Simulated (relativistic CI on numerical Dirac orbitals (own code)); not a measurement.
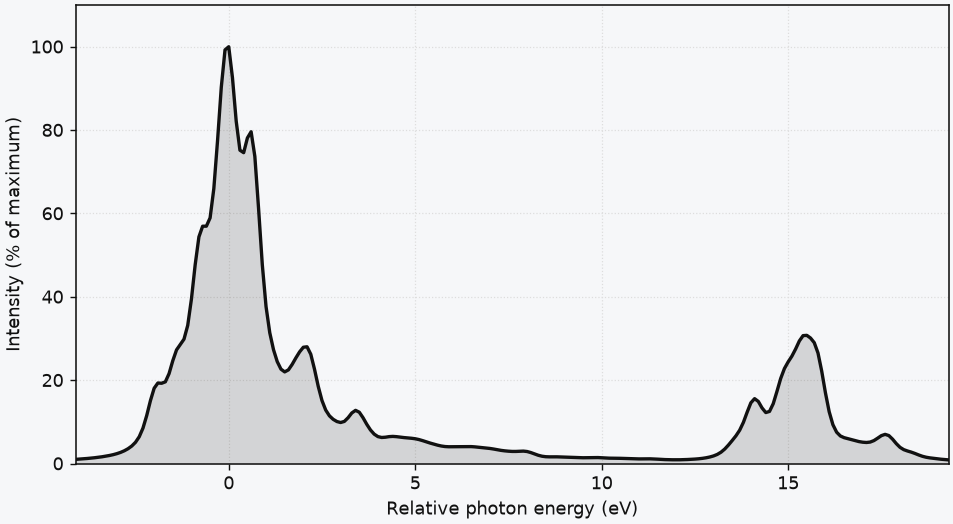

L₂,₃ X-ray absorption of nominal Co³⁺ (d⁶) with Δ = 4.6, U_dd = 7.6, U_pd = 9.8, 10Dq = 0.7 (ligand 0), V(eg) = 1.32, V(t2g) = −2.25 eV, final-state hopping scaled by 1. Charge-transfer multiplet model of a cubic metal–ligand cluster, up to 3 ligand holes (L), atomic integrals computed for Dirac–Coulomb–Breit ions and scaled by 0.9, 300 K, Voigt broadening (Lorentzian 0.4 eV, Gaussian 0.3 eV). Energies are counted from the highest peak in the lower part of the range.

Describe the spectrum and the ground state.

The main maxima lie at 0.0 eV (100), 0.6 eV (80), 2.1 eV (28), 3.4 eV (13), 14.1 eV (16), 15.5 eV (31) and 17.6 eV (7), heights in % of the largest. The features below about 12 eV belong to the L₃ edge, those above mostly to the L₂ edge. The ground state is 79 % d⁶, 20 % d⁷L and 1 % d⁸L², with 6.21 d electrons and S = 2.00.
